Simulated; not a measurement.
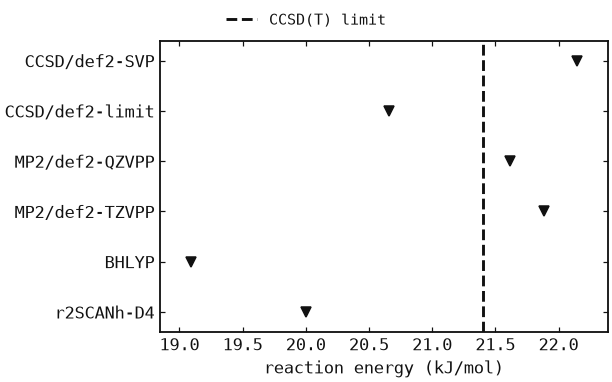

Electronic reaction energy of CH₄BFO (COBF) + NH₃ (N) → BNH₃F (NBF) + CH₄O (CO) (SMILES in brackets) at several levels (functionals in def2-TZVPP unless a basis is named), isolated molecules at PBE0-D4 triple-zeta geometries, minima by their frequencies, no zero-point or thermal terms. The line is frozen-core CCSD(T) at the basis limit (MP2 extrapolated from triple and quadruple zeta, plus CCSD(T) less MP2 in a smaller set). No dispersion term is added to BHLYP. The distance of CCSD/def2-SVP, MP2/def2-QZVPP and MP2/def2-TZVPP to the limit includes basis error.

Which level comes closest to the line (CCSD(T) limit), and which misses most?

Closest MP2/def2-QZVPP (21.6 kJ/mol), against 21.4 kJ/mol; farthest BHLYP (19.1 kJ/mol).

Give the values.

| level | kJ/mol | less CCSD(T) limit |
| --- | --- | --- |
| CCSD/def2-SVP | 22.1 | 0.7 |
| CCSD/def2-limit | 20.7 | −0.7 |
| MP2/def2-QZVPP | 21.6 | 0.2 |
| MP2/def2-TZVPP | 21.9 | 0.5 |
| BHLYP | 19.1 | −2.3 |
| r2SCANh-D4 | 20.0 | −1.4 |
| CCSD(T) limit | 21.4 | 0.0 |

Caveats: one conformer of each flexible molecule.
